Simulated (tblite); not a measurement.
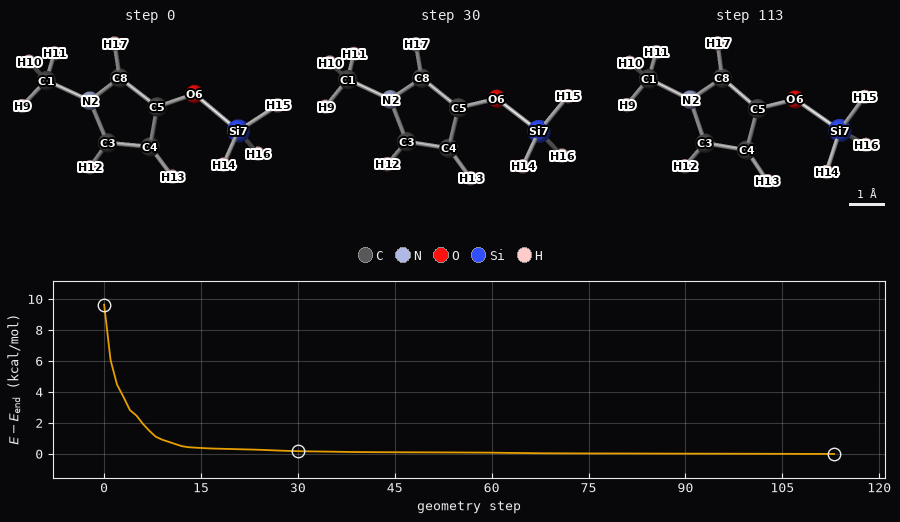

Frames of a relaxation of C5H9NOSi, marked on the history of the run. A ball-and-stick model, seen at a tilt.

The calculation used GFN2-xTB geometry optimisation, gas phase in tblite 0.8.0. 

Describe the path.

Answer. Over 113 geometry steps the energy falls by 9.64 kcal/mol. H15 moves most after the best rigid fit: 0.47 Å. Largest moves by element: H 0.47 Å, C 0.17 Å, O 0.16 Å, Si 0.07 Å, N 0.06 Å. Among the contacts that change: O6–Si7 1.722 → 1.620 Å, Si7–H15 1.493 → 1.454 Å, C5–O6 1.384 → 1.351 Å, C1–H11 1.126 → 1.094 Å. Bond angles that change, for instance: O6–Si7–H15 111.7° → 98.9°, H14–Si7–H15 104.3° → 113.2°, H15–Si7–H16 105.4° → 113.3°. The run took 1.2 s on 1 thread of Arm Neoverse N1, on a shared host. From step 0 to 30: H15 moves most (0.39 Å), energy −9.46 kcal/mol. From step 30 to 113: H16 moves most (0.35 Å), energy −0.18 kcal/mol.

```json
{"step": "0", "E − E(0), kcal/mol": "0.00"}
{"step": "1", "E − E(0), kcal/mol": "-3.58"}
{"step": "2", "E − E(0), kcal/mol": "-5.17"}
{"step": "3", "E − E(0), kcal/mol": "-5.96"}
{"step": "4", "E − E(0), kcal/mol": "-6.82"}
{"step": "5", "E − E(0), kcal/mol": "-7.16"}
{"step": "6", "E − E(0), kcal/mol": "-7.70"}
{"step": "7", "E − E(0), kcal/mol": "-8.15"}
{"step": "8", "E − E(0), kcal/mol": "-8.53"}
{"step": "9", "E − E(0), kcal/mol": "-8.73"}
{"step": "10", "E − E(0), kcal/mol": "-8.86"}
{"step": "15", "E − E(0), kcal/mol": "-9.26"}
{"step": "21", "E − E(0), kcal/mol": "-9.34"}
{"step": "26", "E − E(0), kcal/mol": "-9.41"}
{"step": "32", "E − E(0), kcal/mol": "-9.48"}
{"step": "37", "E − E(0), kcal/mol": "-9.51"}
{"step": "43", "E − E(0), kcal/mol": "-9.53"}
{"step": "48", "E − E(0), kcal/mol": "-9.54"}
{"step": "53", "E − E(0), kcal/mol": "-9.55"}
{"step": "59", "E − E(0), kcal/mol": "-9.56"}
{"step": "64", "E − E(0), kcal/mol": "-9.58"}
{"step": "70", "E − E(0), kcal/mol": "-9.60"}
{"step": "75", "E − E(0), kcal/mol": "-9.61"}
{"step": "80", "E − E(0), kcal/mol": "-9.61"}
{"step": "86", "E − E(0), kcal/mol": "-9.62"}
{"step": "91", "E − E(0), kcal/mol": "-9.63"}
{"step": "97", "E − E(0), kcal/mol": "-9.63"}
{"step": "102", "E − E(0), kcal/mol": "-9.63"}
{"step": "108", "E − E(0), kcal/mol": "-9.64"}
{"step": "113", "E − E(0), kcal/mol": "-9.64"}
```
